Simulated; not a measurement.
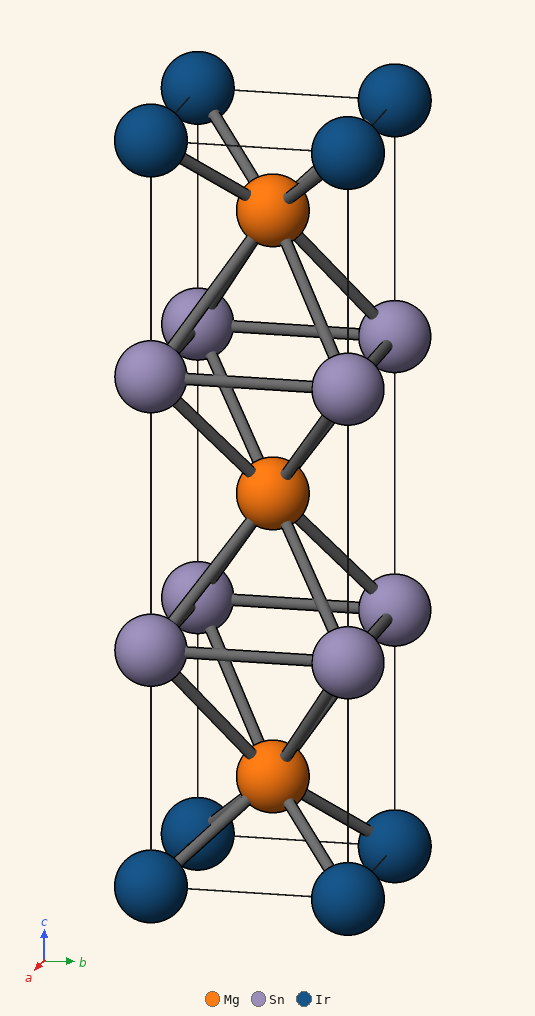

Ball-and-stick representation of a periodic structure, projected slightly off an axis. The parallelepiped is the conventional unit cell. Cell: a = 3.21 Å, b = 3.21 Å, c = 12.25 Å, α = 90.00°, β = 90.00°, γ = 90.00°.

The initial geometry was a structure type filled with these elements by a generator (whether the compound takes this form wasn't checked). Earlier steps of the study, as a rule a relaxation of our own, may have changed the cell and positions, so they can lie some per cent off the listed ones. It went into a calculation with the program.

Q: State composition, symmetry and coordination.

A: The solid is Mg3Sn2Ir. The atoms follow space group P4/mmm (No. 123); the Bravais lattice is primitive tetragonal. The cell has 6 atoms, namely 3 Mg, 2 Sn, 1 Ir. Each Sn has eight Mg and four Sn in a cuboctahedral arrangement (about 3.2 to 3.3 Å to Mg, 3.2 Å to Sn). Around each Ir lie eight Mg in a cubic arrangement at about 2.7 Å. The bonds build a three-dimensional framework.

The numbers come from DFT PBE, scalar-relativistic, plane waves, PAW, using a kinetic-energy cutoff of 420 eV, k-point mesh 12×12×4, Gaussian smearing of 0.1 eV, no spin polarisation.

Q: Predict the gap.

A: A metal: bands cross the Fermi level.

Q: What are the atomic charges by Bader's partition?

A: Mg +1.31 to +1.52 e; Sn -1.02 e; Ir -2.30 e.

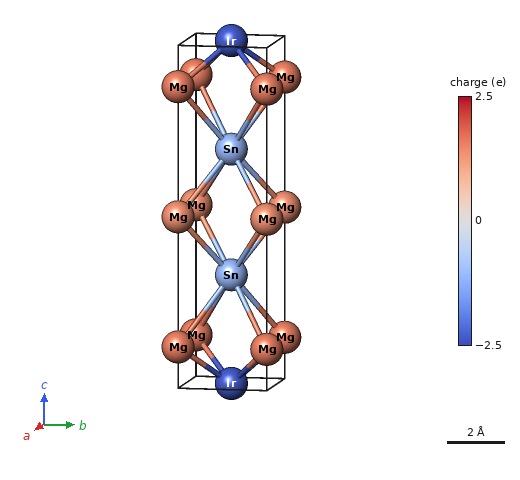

The atoms coloured by those charges. The run's cell of 6 atoms is drawn, so axes and origin can differ from the first picture.

Q: Does the calculation find this structure at rest?

A: Yes. All forces vanish to within 0.01 eV/Å. The pressure is 0.0 GPa, close to zero.

Run time: the PBE single point behind this (6 atoms in its input) needed 2.1 min on one thread of Intel Xeon at 2.7 GHz, with a peak memory of 0.83 GiB. The command was `dft run input.yaml --threads 1 --pin off --max-ram 2560MiB --backend cpu --events-out ev --progress --plain --runs-dir out`. The host was shared, and the program was a development build.
